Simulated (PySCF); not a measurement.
**C4H12O2Si3: density, localisation and related maps**

Input file:

```
{"job": {"kind": "nmr", "xc": "PBE0", "basis": "pcSseg-1"}, "charge": 0, "multiplicity": 1}
C     -3.021915    -0.116459    -0.404948
C     -1.562191     0.105250    -0.032289
Si    -1.295841     1.267641     1.464160
O     -0.984097    -1.135741     0.339582
Si     0.239016    -1.915456    -0.389315
O      0.544498    -3.214894     0.528595
C      1.677207    -0.736379    -0.490720
C      2.535135     0.117050    -0.532431
Si     3.846704     1.417239    -0.567192
H     -3.479772     0.826632    -0.693156
H     -3.566827    -0.529364     0.440750
H     -3.098763    -0.817395    -1.235730
H     -1.034316     0.493940    -0.912660
H     -1.961592     0.674443     2.624892
H     -1.885732     2.572449     1.152129
H      0.142253     1.385404     1.699089
H     -0.082860    -2.460260    -1.702190
H      0.462223    -3.163598     1.477085
H      4.973141     0.935879    -1.371125
H      4.274680     1.680774     0.810749
H      3.270131     2.629790    -1.159211
```

Command:

```sh
OMP_NUM_THREADS=1 python probes_run.py task.json out
```

Geometry: GFN2-xTB.

Computed with PBE0/pcSseg-1, SCF density, gas phase, non-relativistic in PySCF 2.14.0.

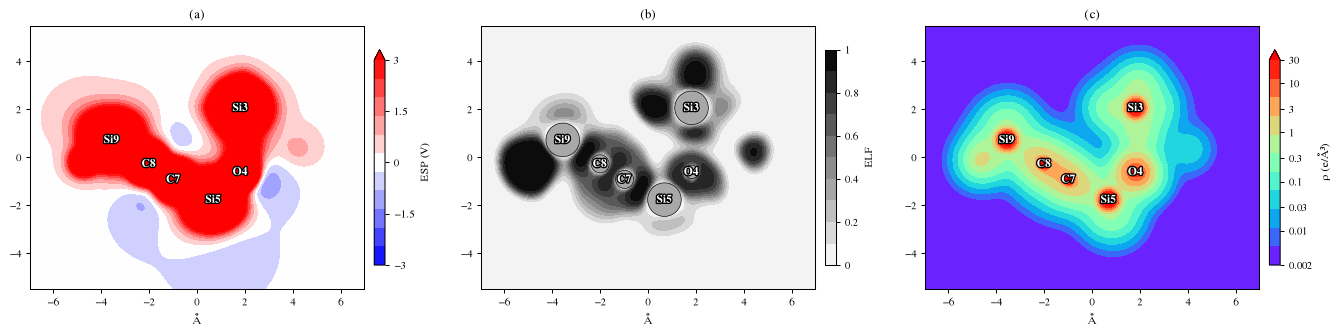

Figure 1. (a) electrostatic potential; (b) electron localisation function; (c) total electron density on the plane of atoms O4, Si5 and C7. Grey discs cover the atomic cores in the ELF map.

**Interpret the plot.**

- The plane passes through Si, O and C nuclei.
- C–C (1.21 Å): ρ at the midpoint is about 2.8 e/Å³; the ELF peaks at about 0.85 between the atoms: a multiple bond.
- Si–O (1.62 Å): the density is about 1.2 e/Å³ at the midpoint; the ELF peaks at about 0.85 between the atoms: a short, strongly polar bond.
- C–Si (1.85 Å): ρ is about 0.93 e/Å³ halfway; the ELF peaks at about 0.95 between the atoms (a covalent bond).
- The ELF also peaks beside O4, away from the bonds: lone-pair regions.
- In this plane, outside the dense part of the molecule, the potential is most negative (−1.3 V) near O4.

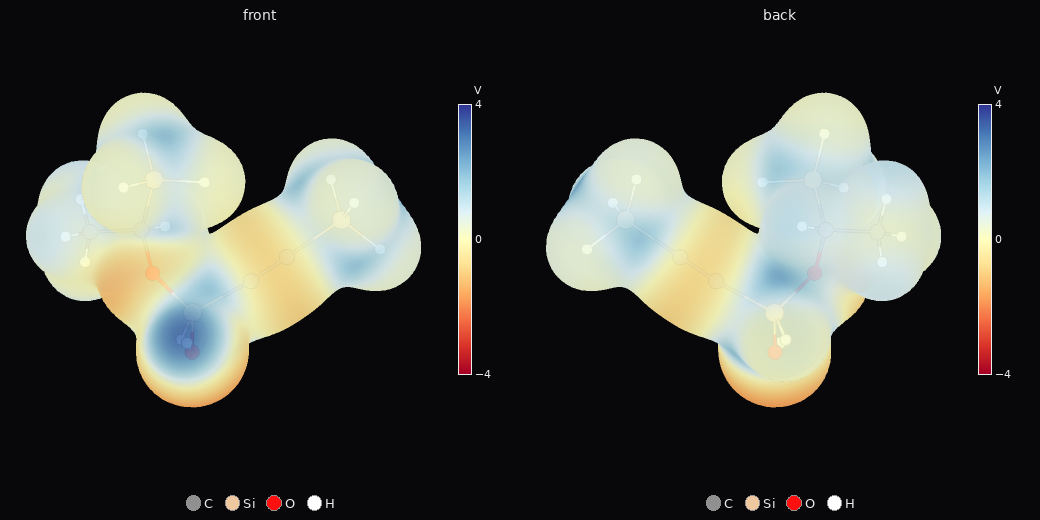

Figure 2. The electrostatic potential painted on the density surface at 0.004 e/bohr³, seen from the front and from behind; red is negative and blue positive.

**Which sites attract a positive test charge, and which a negative one?**

A positive charge is drawn to the negative regions and a negative charge to the positive ones. The most negative region (about −1.6 V, or −37 kcal/mol for a unit charge) lies over O6, the most positive (about +3.1 V, or +71 kcal/mol for a unit charge) over H18. O6 is a likely acceptor of a hydrogen bond.

**What dipole moment does the calculation give?**

Its dipole moment is 1.73 D.

The PBE0/pcSseg-1 NMR shielding run behind this (21 atoms in its input) took 77 s on one thread of Arm Neoverse V1, with a peak memory of 1 GiB. The host was shared with other jobs, which can slow a run.
